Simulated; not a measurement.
**3-layer honeycomb GeSe (AB) in a perpendicular field**

Aim: how the 3-layer honeycomb GeSe (AB) screens a field along its normal, and what the field does to its bands. A positive field points along +c.

Method: plane-wave DFT, PBE-D3(BJ), built-in PAW (set soft_1); PAW set soft_1, in the first sound run; inputs show where later runs differ.

**1. Set-up**

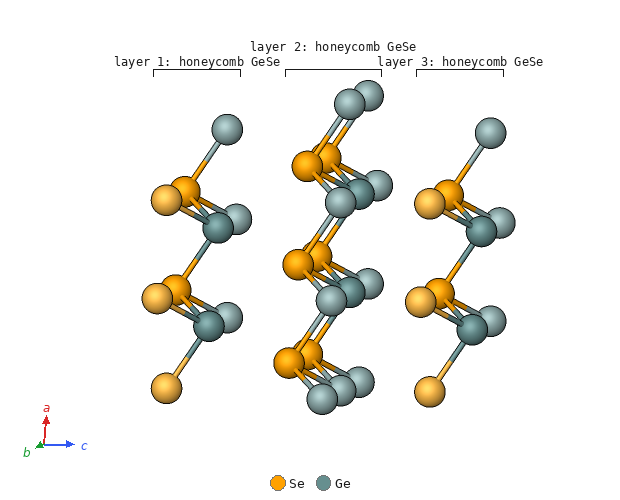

Start, viewed from the side, with the c axis across the page; selenium orange, germanium teal. 2×1×1 cells are drawn. Some periodic images of atoms are drawn too.

The cell holds 6 atoms: 3 Se and 3 Ge. Its edges and angles: a = 3.670 Å, b = 3.670 Å, c = 51.850 Å, α = 90.0°, β = 90.0°, γ = 120.0°. Regions: layer 1: honeycomb GeSe, 2 atoms (1 Se and 1 Ge); layer 2: honeycomb GeSe, 2 atoms (1 Se and 1 Ge); layer 3: honeycomb GeSe, 2 atoms (1 Se and 1 Ge). Vacuum lies along c.

As a file:

```cif
data_structure
_symmetry_space_group_name_H-M 'P 1'
_symmetry_Int_Tables_number 1
_cell_length_a 3.6700
_cell_length_b 3.6700
_cell_length_c 51.8500
_cell_angle_alpha 90.000
_cell_angle_beta 90.000
_cell_angle_gamma 120.000
_cell_volume 604.80
loop_
_atom_site_label
_atom_site_type_symbol
_atom_site_fract_x
_atom_site_fract_y
_atom_site_fract_z
_atom_site_occupancy
Se1 Se 0.66667 0.33333 0.39923 1
Ge2 Ge 0.33333 0.66667 0.42719 1
Se3 Se 0.00000 0.00000 0.48602 1
Ge4 Ge 0.66667 0.33333 0.51398 1
Se5 Se 0.66667 0.33333 0.57281 1
Ge6 Ge 0.33333 0.66667 0.60077 1
```

**2. Relaxation**

The starting cell is a guess, so the in-plane lattice and the atoms are relaxed first, with the slab cut off from its images along the normal.

input.yaml

```yaml
crystal:
  lattice:
    - [3.67, 0.0, 0.0]
    - [-1.835, 3.1783132319, 0.0]
    - [0.0, 0.0, 51.8499999984]
  atoms:
    - { symbol: Se, position: [0.6666666667, 0.3333333333, 0.3992285439] }
    - { symbol: Ge, position: [0.3333333333, 0.6666666667, 0.4271938284] }
    - { symbol: Se, position: [0.0, 0.0, 0.4860173578] }
    - { symbol: Ge, position: [0.6666666667, 0.3333333333, 0.5139826422] }
    - { symbol: Se, position: [0.6666666667, 0.3333333333, 0.5728061716] }
    - { symbol: Ge, position: [0.3333333333, 0.6666666667, 0.6007714561] }
  periodic: [true, true, false]
kpoints:
  mp_grid: { grid: [12, 12, 1] }
hamiltonian:
  xc: pbe
  dispersion: d3bj
  pseudopotentials: { kind: paw, paw: { folder: soft_1 } }
scf:
  occupations: { method: fermi_dirac, width: 0.05 }
  convergence: { dr2_threshold: 1.0e-09 }
relax:
  f_tol: 0.004
  max_steps: 90
  cell: {}
output:
  write_potential: true
  write_density: true
  volumetric_format: npy
```

Started as:

```console
> dft run input.yaml --threads 4 --pin off --max-ram 6144MiB --backend cpu --events-out ev --progress --plain --runs-dir out
```

Numbers of over 12 decimals in the logs are rounded to 6 here.

The program printed:

```text
Warning: relax.cell: scf.convergence.dr2_threshold = 1e-9 eV is looser than the 1.43471165325e-10 eV advised for a relaxation that steers and ends on the stress (1e-10 eV for each atom of the cell: 6, times the square of relax.cell.stress_2d_tol = 0.05 N/m over 20.4 Å (the atoms' height at the walk's start and 5 Å past either face), 2.445e-2 GPa, over a crystal's default 0.05). What an SCF threshold leaves in a stress goes as its square root, and in the free energy as the threshold itself, and one threshold admits the most on a small cell: [figures from the program's tests cut] Set scf.convergence.dr2_threshold to 1.43471165325e-10 eV or tighter. [rest of the remark cut]
Engine: dft, aarch64-unknown-linux-gnu
Pseudopotentials: kind: paw
Pseudopotential: Se, paw, valence charge 16, recommended cutoff 420 eV (normal), soft_1/Se.paw
Pseudopotential: Ge, paw, valence charge 14, recommended cutoff 420 eV (normal), soft_1/Ge.paw
Functional definition: PBE
  parameter kappa = 0.804
  parameter beta = 0.066725
  exchange = pbe_x(kappa = kappa, mu = beta*pi^2/3)
  correlation = pbe_c(beta = beta)
Crystal: 6 atoms, lattice volume = 604.800 Å³
Basis set: ecut = 420 eV, 11777 PW (Γ), exchange–correlation on 50×50×720 points (8 copies of the dense FFT grid, shifted against one another)
Bands: 54, of which v1, the nominal top of the filled ones, is band 45 counted from 1 (44 counted from 0)
Symmetry: 6 space group operations
Space group: P3m1 (ITA 156), of the structure as read, at distance tolerance 8.5e-5 Å
k-points: 19 of 144 (time reversal used)
Non-local potential: Se, projectors of the file, l = 0: 2, l = 1: 2, l = 2: 3, l = 3: 1
Non-local potential: Ge, projectors of the file, l = 0: 2, l = 1: 2, l = 2: 3, l = 3: 1
PAW form: soft (Blöchl's): semilocal exchange-correlation on the pseudo side does not see the compensation charge
PAW one-centre angular grid: Se, 590 points (default); XC on 64 Gauss nodes
PAW one-centre angular grid: Ge, 590 points (default); XC on 64 Gauss nodes
Initial density: superposition of atomic densities (neutral atoms: chi_scale 0, normalization atom)
Initial wavefunctions: pseudopotential atomic-orbital guess
Functional: x = pbe(κ = 0.804, μ = 0.219515), c = pbe(β = 0.066725)
iter 1 solved again at ethr=2.86e-3 eV; its pass at ethr=3.10e-3 eV (dr2=2.58e0 eV) is discarded
SCF iter   1: F=—  HF=-29295.060920 eV  |F-HF|=—  |Δ(HF+E_count)|=         —  Δρ=1.30e-2  dr2=2.63e0  ethr=2.86e-3  ⟨swp⟩=1.3  Hψ=6166  notcnv=0
preconditioner: auto → Resta (q_TF=auto, 1.986 Å⁻¹)  ε∞=1.8  [insulator: Δε(μ)=0.745 eV  Ē_g=9.076 eV  σ=0.050 eV  W_gap=1.00  n_scr=50 (ndim 8)  ℏωp=8.3 eV  f_vac=0.723  D(μ)=0.00/eV (n_scr^D=0)  ε∞_Penn≈1.8  vacuum switching on, ρ_ref=6.0e-3 e/Å³]
SCF iter   2: F=—  HF=-29298.522787 eV  |F-HF|=—  |Δ(HF+E_count)|=    3.46e0  Δρ=2.37e-2  dr2=3.29e2  ethr=2.86e-3  ⟨swp⟩=5.3  Hψ=2960  notcnv=0  defer=41  recentre
preconditioner: auto → LDOS  [metal: Δε(μ)=0.100 eV  Ē_g=7.891 eV  σ=0.050 eV  W_gap=0.45  n_scr=50 (ndim 8)  ℏωp=8.0 eV  f_vac=0.725  D(μ)=2.12/eV (n_scr^D=12)  β→1.0]
SCF iter   3: F=—  HF=-29294.984628 eV  |F-HF|=—  |Δ(HF+E_count)|=    3.54e0  Δρ=1.17e-2  dr2=2.12e0  ethr=2.86e-3  ⟨swp⟩=5.4  Hψ=1930  notcnv=0  defer=22
SCF iter   4: F=—  HF=-29294.915609 eV  |F-HF|=—  |Δ(HF+E_count)|=   6.90e-2  Δρ=1.07e-2  dr2=1.55e0  ethr=2.36e-3  ⟨swp⟩=2.0  Hψ=1450  notcnv=0  defer=26
SCF iter   5: F=—  HF=-29294.791813 eV  |F-HF|=—  |Δ(HF+E_count)|=   1.24e-1  Δρ=7.47e-3  dr2=5.60e-1  ethr=1.72e-3  ⟨swp⟩=3.1  Hψ=1704  notcnv=0  defer=33
SCF iter   6: F=—  HF=-29294.844289 eV  |F-HF|=—  |Δ(HF+E_count)|=   5.25e-2  Δρ=3.51e-3  dr2=6.09e0  ethr=6.22e-4  ⟨swp⟩=4.3  Hψ=1891  notcnv=0  defer=48  recentre
SCF iter   7: F=—  HF=-29294.748649 eV  |F-HF|=—  |Δ(HF+E_count)|=   9.56e-2  Δρ=1.38e-3  dr2=7.36e-1  ethr=6.22e-4  ⟨swp⟩=2.2  Hψ=1339  notcnv=0  defer=46
SCF iter   8: F=—  HF=-29294.740372 eV  |F-HF|=—  |Δ(HF+E_count)|=   8.28e-3  Δρ=1.04e-3  dr2=4.68e-1  ethr=6.22e-4  ⟨swp⟩=1.8  Hψ=1061  notcnv=0  defer=46
SCF iter   9: F=—  HF=-29294.723167 eV  |F-HF|=—  |Δ(HF+E_count)|=   1.72e-2  Δρ=3.76e-4  dr2=6.37e-2  ethr=5.19e-4  ⟨swp⟩=2.8  Hψ=1245  notcnv=0  defer=47
SCF iter  10: F=—  HF=-29294.720246 eV  |F-HF|=—  |Δ(HF+E_count)|=   2.92e-3  Δρ=2.49e-4  dr2=2.53e-2  ethr=7.08e-5  ⟨swp⟩=2.3  Hψ=1503  notcnv=0  defer=45
SCF iter  11: F=—  HF=-29294.719201 eV  |F-HF|=—  |Δ(HF+E_count)|=   1.05e-3  Δρ=1.61e-4  dr2=1.11e-2  ethr=2.81e-5  ⟨swp⟩=1.4  Hψ=1027  notcnv=0  defer=45
SCF iter  12: F=—  HF=-29294.718787 eV  |F-HF|=—  |Δ(HF+E_count)|=   4.13e-4  Δρ=1.19e-4  dr2=5.58e-3  ethr=1.23e-5  ⟨swp⟩=1.8  Hψ=1083  notcnv=0  defer=45
SCF iter  13: F=—  HF=-29294.718524 eV  |F-HF|=—  |Δ(HF+E_count)|=   2.64e-4  Δρ=6.70e-5  dr2=2.07e-3  ethr=6.20e-6  ⟨swp⟩=1.7  Hψ=1069  notcnv=0  defer=45
SCF iter  14: F=—  HF=-29294.718363 eV  |F-HF|=—  |Δ(HF+E_count)|=   1.61e-4  Δρ=2.73e-5  dr2=3.70e-5  ethr=2.30e-6  ⟨swp⟩=2.1  Hψ=1191  notcnv=0  defer=45
SCF iter  15: F=—  HF=-29294.718377 eV  |F-HF|=—  |Δ(HF+E_count)|=   1.42e-5  Δρ=9.79e-6  dr2=6.00e-6  ethr=4.11e-8  ⟨swp⟩=3.0  Hψ=1423  notcnv=0  defer=45
SCF iter  16: F=—  HF=-29294.718390 eV  |F-HF|=—  |Δ(HF+E_count)|=   1.34e-5  Δρ=3.80e-6  dr2=2.06e-7  ethr=6.67e-9  ⟨swp⟩=2.3  Hψ=1289  notcnv=0  defer=45
SCF iter  17: F=—  HF=-29294.718390 eV  |F-HF|=—  |Δ(HF+E_count)|=   1.65e-7  Δρ=1.23e-6  dr2=2.87e-8  ethr=2.29e-10  ⟨swp⟩=2.9  Hψ=1490  notcnv=0  defer=45
SCF iter  18: F=—  HF=-29294.718390 eV  |F-HF|=—  |Δ(HF+E_count)|=   2.26e-8  Δρ=2.98e-7  dr2=1.04e-9  ethr=3.19e-11  ⟨swp⟩=2.7  Hψ=1399  notcnv=0  defer=45
SCF iter  19: F=-29294.718390 eV  HF=-29294.718390 eV  |F-HF|=1.67e-10  |Δ(HF+E_count)|=   3.99e-9  Δρ=1.03e-7  dr2=5.12e-10  ethr=1.11e-12  ⟨swp⟩=9.8  Hψ=6026  notcnv=0
SCF 1 converged in 19 iterations: F = -29294.718390 eV  dr2 = 5.12e-10
  greatest PAW one-centre occupation: 1.000 electrons in one spin orbital (limit 2), on the Se atom at site 2 (counted from 0), in its partial waves of l = 2
relax step   1: F+E_penalty+E_count = -29294.71839037 eV  Δ(F+E_penalty+E_count) = +0.000e0 eV  max|allowed force component| = 6.182e-1 eV/Å  Δτ_max = 0.0000 Å  P = -0.038 N/m  Ω = 604.800 Å³  fix = [c, alpha, beta]  reactions: c -0.000 N/m  (19 SCF iters, accepted)
Crystal: 6 atoms, lattice volume = 607.124 Å³
Basis set: ecut = 420 eV, 11873 PW (Γ), exchange–correlation on 50×50×720 points (8 copies of the dense FFT grid, shifted against one another)
Initial density: handed on by an earlier stage of this run
Initial wavefunctions: those handed on with the density
[...]
SCF iter   8: F=—  HF=-29294.855015 eV  |F-HF|=—  |Δ(HF+E_count)|=   1.02e-8  Δρ=1.28e-6  dr2=5.80e-8  ethr=3.15e-10  ⟨swp⟩=2.6  Hψ=1427  notcnv=0
SCF iter   9: F=—  HF=-29294.855015 eV  |F-HF|=—  |Δ(HF+E_count)|=   4.01e-9  Δρ=3.76e-7  dr2=1.01e-8  ethr=6.44e-11  ⟨swp⟩=2.7  Hψ=1449  notcnv=0
SCF iter  10: F=-29294.855015 eV  HF=-29294.855015 eV  |F-HF|=2.98e-10  |Δ(HF+E_count)|=  1.89e-10  Δρ=2.21e-7  dr2=4.44e-10  ethr=1.11e-12  ⟨swp⟩=8.1  Hψ=6594  notcnv=0
SCF 3 converged in 10 iterations: F = -29294.855015 eV  dr2 = 4.44e-10
relax step   3: F+E_penalty+E_count = -29294.85501459 eV  Δ(F+E_penalty+E_count) = -1.001e-2 eV  max|allowed force component| = 2.992e-1 eV/Å  Δτ_max = 0.0456 Å  P = +0.175 N/m  Ω = 606.896 Å³  energy of the carried Pulay correction = -6.382e-5 eV  fix = [c, alpha, beta]  reactions: c +0.000 N/m  (10 SCF iters, accepted)
[...]
relax step   4: F+E_penalty+E_count = -29294.86112420 eV  Δ(F+E_penalty+E_count) = -6.110e-3 eV  max|allowed force component| = 3.476e-1 eV/Å  Δτ_max = 0.1525 Å  P = -0.537 N/m  Ω = 604.813 Å³  energy of the carried Pulay correction = -4.207e-7 eV  fix = [c, alpha, beta]  reactions: c -0.000 N/m  (12 SCF iters, accepted)
[...]
relax step   5: F+E_penalty+E_count = -29294.86955842 eV  Δ(F+E_penalty+E_count) = -8.434e-3 eV  max|allowed force component| = 7.243e-3 eV/Å  Δτ_max = 0.0262 Å  P = -0.182 N/m  Ω = 605.602 Å³  energy of the carried Pulay correction = -2.446e-5 eV  fix = [c, alpha, beta]  reactions: c -0.000 N/m  (11 SCF iters, accepted)
[...]
relax step   6: F+E_penalty+E_count = -29294.86973255 eV  Δ(F+E_penalty+E_count) = -1.741e-4 eV  max|allowed force component| = 7.061e-3 eV/Å  Δτ_max = 0.0068 Å  P = -0.164 N/m  Ω = 604.940 Å³  energy of the carried Pulay correction = -4.282e-6 eV  fix = [c, alpha, beta]  reactions: c -0.000 N/m  (9 SCF iters, accepted)
[...]
relax step   7: F+E_penalty+E_count = -29294.86996482 eV  Δ(F+E_penalty+E_count) = -2.323e-4 eV  max|allowed force component| = 1.493e-2 eV/Å  Δτ_max = 0.0154 Å  P = -0.064 N/m  Ω = 603.350 Å³  energy of the carried Pulay correction = +4.426e-5 eV  fix = [c, alpha, beta]  reactions: c -0.000 N/m  (9 SCF iters, accepted)
[...]
relax step   8: F+E_penalty+E_count = -29294.87003019 eV  Δ(F+E_penalty+E_count) = -6.537e-5 eV  max|allowed force component| = 9.138e-4 eV/Å  Δτ_max = 0.0072 Å  P = -0.003 N/m  Ω = 602.811 Å³  energy of the carried Pulay correction = +6.072e-5 eV  fix = [c, alpha, beta]  reactions: c -0.000 N/m  (8 SCF iters, accepted)
[...]
relax step   9: F+E_penalty+E_count = -29294.87004371 eV  Δ(F+E_penalty+E_count) = -1.352e-5 eV  max|allowed force component| = 2.354e-3 eV/Å  Δτ_max = 0.0067 Å  P = -0.001 N/m  Ω = 602.575 Å³  energy of the carried Pulay correction = +6.795e-5 eV  fix = [c, alpha, beta]  reactions: c -0.000 N/m  (9 SCF iters, accepted)
Initial wavefunctions: pseudopotential atomic-orbital guess (no wavefunctions were taken with the density)
iter 1 solved again at ethr=3.12e-7 eV; its pass at ethr=3.10e-3 eV (dr2=2.81e-4 eV) is discarded
SCF iter   1: F=—  HF=-29294.869961 eV  |F-HF|=—  |Δ(HF+E_count)|=         —  Δρ=2.06e-6  dr2=1.25e-8  ethr=3.12e-7  ⟨swp⟩=5.1  Hψ=8092  notcnv=0
eigensolver tolerance schedule: the retry pair's looser diagonalisation over-reported the residual by 22389.52 of it (diagonalisation noise at an unbounded share of the residual, at the tolerance the schedule requests for it); recorded, not acted on — ethr = c·dr2/N_el stays at c = 1.0e-1
SCF iter   2: F=—  HF=-29294.869980 eV  |F-HF|=—  |Δ(HF+E_count)|=   1.82e-5  Δρ=1.52e-6  dr2=4.03e-8  ethr=1.39e-11  ⟨swp⟩=5.9  Hψ=3624  notcnv=0
SCF iter   3: F=—  HF=-29294.869980 eV  |F-HF|=—  |Δ(HF+E_count)|=   6.78e-9  Δρ=5.92e-7  dr2=1.21e-8  ethr=1.39e-11  ⟨swp⟩=2.4  Hψ=1913  notcnv=0
SCF iter   4: F=-29294.869980 eV  HF=-29294.869980 eV  |F-HF|=2.47e-10  |Δ(HF+E_count)|=  7.31e-10  Δρ=2.18e-7  dr2=3.91e-10  ethr=1.11e-12  ⟨swp⟩=14.3  Hψ=7882  notcnv=0
SCF 10 converged in 4 iterations: F = -29294.869980 eV  dr2 = 3.91e-10
relax step  10: F+E_penalty+E_count = -29294.86997969 eV  Δ(F+E_penalty+E_count) = +6.402e-5 eV  max|allowed force component| = 2.372e-3 eV/Å  Δτ_max = 0.0000 Å  P = -0.001 N/m  Ω = 602.575 Å³  fix = [c, alpha, beta]  reactions: c -0.000 N/m  stress off target by 5.65e-4 N/m on what of the cell is left free  SCF on the basis re-selected at this cell (its energy is not comparable with the rows above)  (4 SCF iters)
basis re-selected at this cell: Δ(F+E_penalty+E_count) = +6.402e-5 eV, ΔP = +0.000 N/m vs the last step (what re-selecting the basis moved, of the pressure what is left beyond the Pulay correction that the steps carried, after the strain that the cell walked since its last selection, with what the two solves' SCF thresholds leave and, on support functions, any second-order correction that the steps lacked; it is no m [...]
SCF converged after 4 iterations
Free energy (F): -29294.869980 eV
Harris-Foulkes:  -29294.869980 eV  (|F-HF|=2.47e-10)
Internal energy: -29294.869114 eV  (E = F + TS)
E sigma→0 (E₀):  -29294.869547 eV
Entropy (-TS):   -0.000866 eV (-0.144 meV/atom)
Fermi energy:    -4.331460 eV
--- Per-component energies (eV) ---
  E_band       = -2779.975458
  E_kinetic    = 604.104990
  E_local      = -547357.495810  (includes V_loc(G=0)·N_el)
  E_nonlocal   = -423.148489
  E_hartree    = 273134.949877
  E_xc         = -469.976553
  E_vxc        = -464.811338  (∫ρ·V_xc dr)
  E_paw        = -12413.064956  (= ΣΔE_a)
  E_vpaw       = -1408.519898  (= ΣTr[D̂ρ^β])
  E_aug_tail   = -0.001092  (compensation charges beyond the density's cutoff)
  E_ewald      = 257631.353534
  E_disp       = -1.590616  (pairwise vdW)
  E_smearing   = -0.000866  (= −TS)
  E_closure    = 0.000000  (closes the sum)
  Σ components = -29294.869980   (vs F -29294.869980, Δ=0.00e0)
--- Forces (eV/Å), atoms counted from 1 ---
  atom   1  Se     0.00000000    -0.00000000    -0.00191347
  atom   2  Ge     0.00000000    -0.00000000     0.00237140
  atom   3  Se     0.00000000    -0.00000000    -0.00000394
  atom   4  Ge     0.00000000    -0.00000000    -0.00082998
  atom   5  Se     0.00000000    -0.00000000    -0.00077958
  atom   6  Ge     0.00000000    -0.00000000     0.00115288
  max |Σ_I F_I| component: 2.69e-6 eV/Å
--- 2D stress c σ (N/m, compression-positive) ---
       -0.000565      -0.000000       0.000000
       -0.000000      -0.000565       0.000000
        0.000000       0.000000      -0.000000
  P = ½ c Tr σ = -0.0006 N/m
--- Band table (eV; the first three rows and the last of 19) ---
  k-point 0: bands = [... 41 lower, -6.0528, -5.4448, -5.4448, -4.7113, -3.8133, -3.1734, -2.1139, -1.7045, ... 5 higher]
  k-point 1: bands = [... 41 lower, -6.1301, -5.9900, -5.5773, -4.5660, -3.3727, -2.8015, -1.9680, -1.8685, ... 5 higher]
  k-point 2: bands = [... 41 lower, -6.5144, -5.9241, -5.8978, -4.6739, -3.3399, -2.8555, -2.1052, -1.7269, ... 5 higher]
  k-point 18: bands = [... 41 lower, -7.4950, -7.2474, -6.7510, -6.3833, -3.8159, -3.3330, -2.8659, -1.9655, ... 5 higher]
  the weakly bound empty levels are not read free of the cell's end (no_gap_told)
--- Relaxed structure (9 steps of the walk, 9 accepted, 1 SCFs on fresh bases) ---
  F+E_penalty+E_count = -29294.86997969 eV   max|allowed force component| = 2.372e-3 eV/Å   (the final SCF, on the basis selected at the relaxed cell)
  cell:  # Å, volume = 602.5752 Å³
    - [3.663245, -4.999917115693855e-19, 0]
    - [-1.831622, 3.172463, 0]
    - [0, 0, 51.8499999984]
  atoms:
    - { symbol: Se, position: [0.666667, 0.333333, 0.398212] }
    - { symbol: Ge, position: [0.333333, 0.666667, 0.425845] }
    - { symbol: Se, position: [-1.3764270946657922e-17, -1.850371707681668e-17, 0.480502] }
    - { symbol: Ge, position: [0.666667, 0.333333, 0.508310] }
    - { symbol: Se, position: [0.666667, 0.333333, 0.579614] }
    - { symbol: Ge, position: [0.333333, 0.666667, 0.607517] }
```

Wall time 2.9 min (4 threads of Arm Neoverse V1, shared host); peak memory 1.2 GiB.

Relaxation path:

```csv
step,energy less that of the first step (eV),largest force component (eV/Å),volume (Å³)
1,0.0000,0.6182,604.80
2,-0.1266,0.3044,607.12
3,-0.1366,0.2992,606.90
4,-0.1427,0.3476,604.81
5,-0.1512,0.0072,605.60
6,-0.1513,0.0071,604.94
7,-0.1516,0.0149,603.35
8,-0.1516,0.0009,602.81
9,-0.1517,0.0024,602.58
10*,-0.1516,0.0024,602.58
```

Relaxation steps marked * repeat the geometry before them on a plane-wave basis chosen anew for their cell, so energy and pressure can jump there.

Forces are held to the 6 operations that the run works with; a distortion that breaks them can't arise in this run.

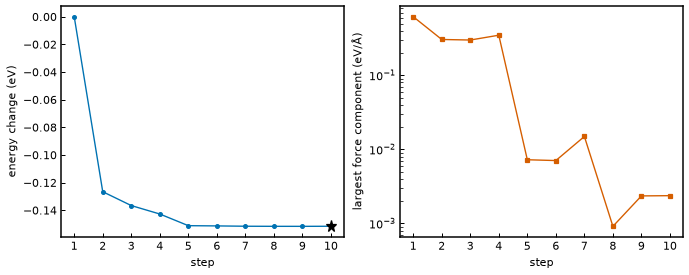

Energy and largest force along the relaxation. Stars mark steps on a basis chosen anew.

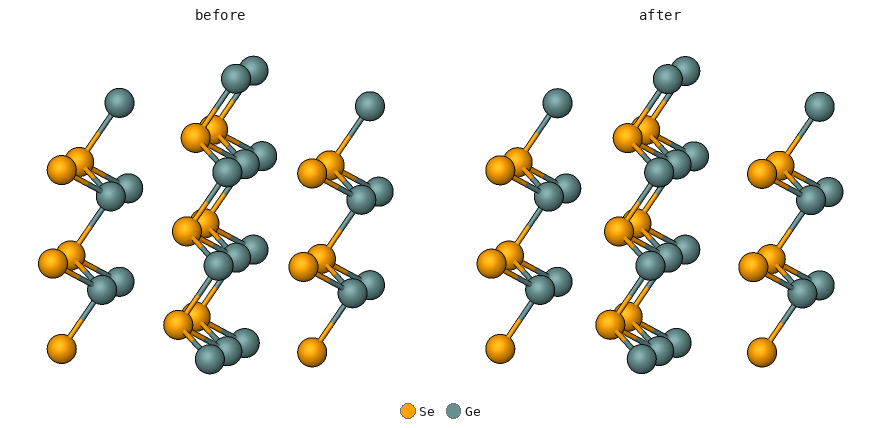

The structure before and after the relaxation, drawn at the same scale.

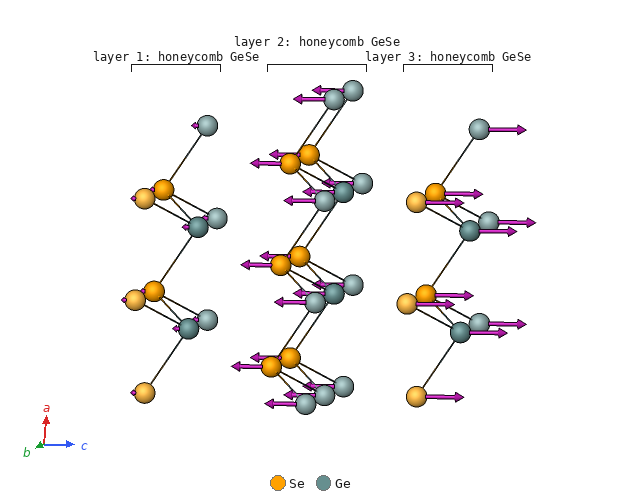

Displacements in the relaxation, exaggerated, measured against the changing cell; the longest in the cell stands for 0.35 Å. 2×1×1 cells are drawn. Some periodic images of atoms are drawn too.

```csv
cell as run,before,after,change
a (Å),3.670,3.663,-0.2 %
b (Å),3.670,3.663,-0.2 %
```

The atoms that moved most (Å, along periodic axes as changes of fractional coordinates times the final cell, across vacuum about the mean position):

```csv
atom,dx,dy,dz,length
Se5,0.000,0.000,0.353,0.353
Ge6,0.000,0.000,0.350,0.350
Ge4,0.000,0.000,-0.294,0.294
Se3,0.000,0.000,-0.286,0.286
Ge2,0.000,0.000,-0.070,0.070
Se1,0.000,0.000,-0.053,0.053
```

Final coordinates:

```xyz
6
Lattice="3.6632 0.0000 0.0000 -1.8316 3.1725 0.0000 0.0000 0.0000 51.8500" Properties=species:S:1:pos:R:3
Se    1.8316    1.0575   20.6473
Ge    0.0000    2.1150   22.0800
Se    0.0000    0.0000   24.9140
Ge    1.8316    1.0575   26.3559
Se    1.8316    1.0575   30.0530
Ge    0.0000    2.1150   31.4997
```

This step gave:

```yaml
energy_at_zero_smearing: -29294.8695 eV
```

The lattice constant a goes from 3.670 to 3.663 Å.

(Continued in part 2 of 3.)

[Logs are printed without paths, hosts, clocks, repeated set-up lines and the standing remarks that a program may print on its own settings, such as how far it seeks lower states.]

[Hosts, paths, dates, database ids (printed as entryN), source tags and the programs' standing remarks are cut or masked in the printed files.]

[Maps of the electrostatic potential energy from the program leave out the sawtooth potential of an applied field or a dipole correction, so their vacuum need not be flat; planar profiles and work functions include it.]
